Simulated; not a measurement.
HfSiH$_{4}$OCl$_{4}$: several calculations on one system

### Relaxation

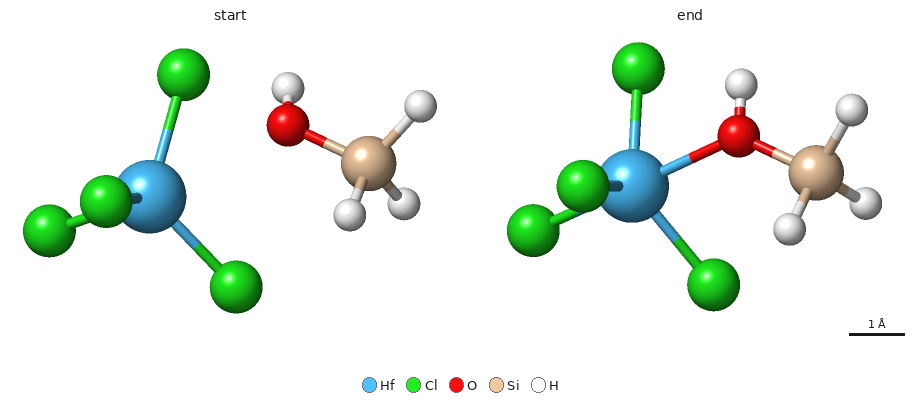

The structure of HfSiH4OCl4 before (left) and after (right) a relaxation, at one scale.

Style: ball-and-stick. Shown at a tilt.

The run was meant to prepare an end point of a later path (reaction) calculation, from a guessed geometry; whether the relaxed structure still is that end point isn't judged here.

Theory: RKS PBE/def2-SVP. Set-up: no spin polarisation; force threshold 0.03 eV/Å; at most 50 steps.

> Summarise the run.

The largest move after the best rigid fit is that of an H atom, 0.55 Å. Largest moves by element: H 0.55 Å, O 0.53 Å, Hf 0.51 Å, Cl 0.50 Å, Si 0.33 Å. Among the contacts that change: Hf–O 3.255 → 2.331 Å, H–Hf 3.332 → 2.795 Å, Cl–Hf 2.479 → 2.399 Å, O–Si 1.696 → 1.742 Å. New bonds form, among them: Hf–O (3.26 → 2.33 Å). Among the angles between lasting bonds that change: Cl–Hf–Cl 113.7° → 125.6°, Cl–Hf–Cl 104.5° → 96.6°, Cl–Hf–Cl 103.8° → 97.5°. Among other motions, groups turn about O–Si by about 30°. After 8 accepted moves (9 points after the start) the energy has fallen by 0.545 eV. Largest force component: 1.3 eV/Å at the start, 0.023 eV/Å at the end. The line search rejected the trial step at point 7 of the run, counted from 0. The run took 30 s on 4 threads of Intel(R) Xeon(R) Platinum 8259CL CPU @ 2.50GHz (Skylake/Cascade Lake), on a shared host, peak memory 0.29 GiB.

Limits of the set-up: the start holds two separate molecules, 2.6 Å apart at their closest, whose relative position is a soft coordinate and is computed without a dispersion correction.

### Relaxation

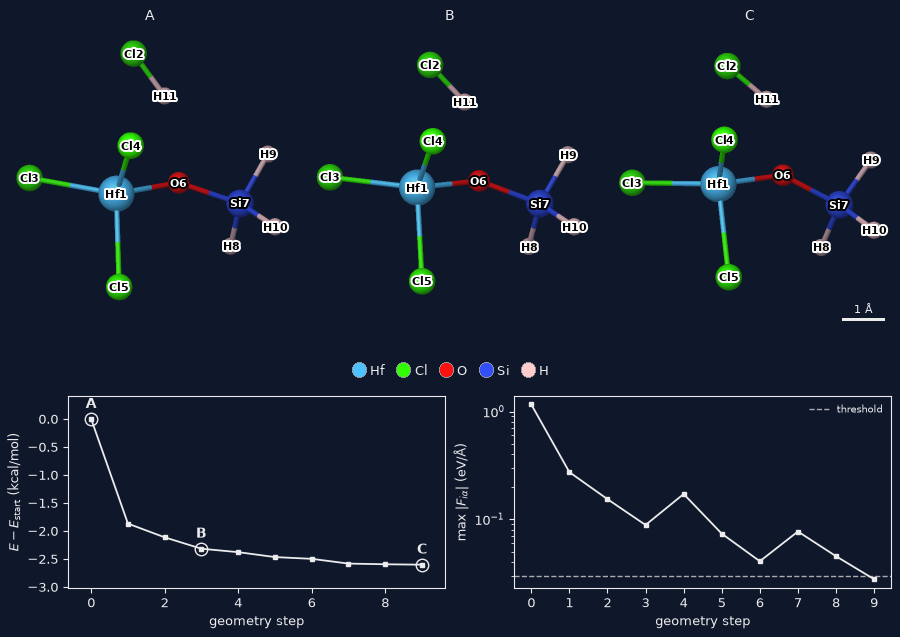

Frames of a relaxation of HfSiH$_{4}$OCl$_{4}$, marked on the history of the run. The picture is a ball-and-stick view, seen at a tilt.

The run was meant to prepare an end point of a later path (reaction) calculation, from a guessed geometry; whether the relaxed structure still is that end point isn't judged here.

Level of theory: RKS PBE/def2-SVP. (no spin polarisation; force threshold 0.03 eV/Å; at most 50 steps)

Question: What happens along the run?

Answer: The energy falls by 2.60 kcal/mol in 9 geometry steps. The largest force component goes from 1.2 to 0.028 eV/Å. The largest move after the best rigid fit is that of Cl2, 0.43 Å. Largest moves by element: Cl 0.43 Å, H 0.27 Å, Hf 0.25 Å, O 0.21 Å, Si 0.04 Å. Near-neighbour distances that change, for instance: Hf1–Cl2 3.718 → 3.076 Å, Hf1–H11 3.225 → 2.807 Å, Hf1–O6 2.022 → 1.970 Å, Cl2–H11 1.339 → 1.319 Å. Among the angles between lasting bonds that change: Cl5–Hf1–O6 105.1° → 99.3°, Cl3–Hf1–Cl5 106.3° → 102.5°, Cl3–Hf1–Cl4 113.6° → 117.2°. Among other motions, groups turn about Hf1–O6 by about 20°. From step 0 to 3: Cl2 moves most (0.34 Å), energy −2.32 kcal/mol. From step 3 to 9: Cl4 moves most (0.21 Å), energy −0.28 kcal/mol.

```csv
step,"E − E(0), kcal/mol","largest force component, eV/Å"
0,0.00,1.1633
1,-1.87,0.2739
2,-2.11,0.1538
3,-2.32,0.0885
4,-2.38,0.1716
5,-2.46,0.0736
6,-2.50,0.0408
7,-2.58,0.0770
8,-2.59,0.0454
9,-2.60,0.0278
```

Limits of the set-up: the start holds two separate molecules, 2.2 Å apart at their closest, whose relative position is a soft coordinate and is computed without a dispersion correction.

### Path

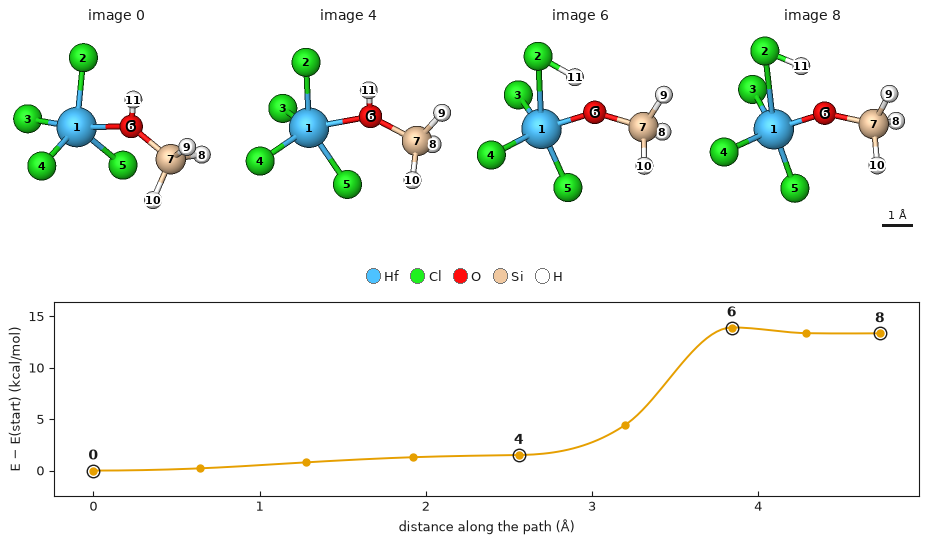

A nudged-elastic-band calculation for HfSiH$_{4}$OCl$_{4}$. Images are numbered from 0 (start) to 8 (end). Style: ball-and-stick. Shown at a tilt.

Computed with RKS PBE/def2-SVP. Run with 7 movable images; climbing image; force threshold 0.05 eV/Å; iteration limit 60; starting path through a guess of the saddle point.

### Read off the barrier and say what moves.

The energy climbs by 13.9 kcal/mol to image 6 and then falls by 0.6 kcal/mol, so the end point sits at +13.3 kcal/mol. A hydrogen atom shifts from one atom to another. Breaking: O6–H11 (0.98 → 1.45 at the top → 1.92 Å). Forming: Cl2–H11 (2.53 → 1.42 at the top → 1.32 Å). The band converged in 22 iterations, with a climbing image at the top. At the top, the vibrational analysis gives one imaginary mode (168i cm⁻¹), as a transition state must have.

Cost: 6.8 min on 4 threads of Intel(R) Xeon(R) Platinum 8259CL CPU @ 2.50GHz (Skylake/Cascade Lake), on a shared host, peak memory 0.31 GiB.
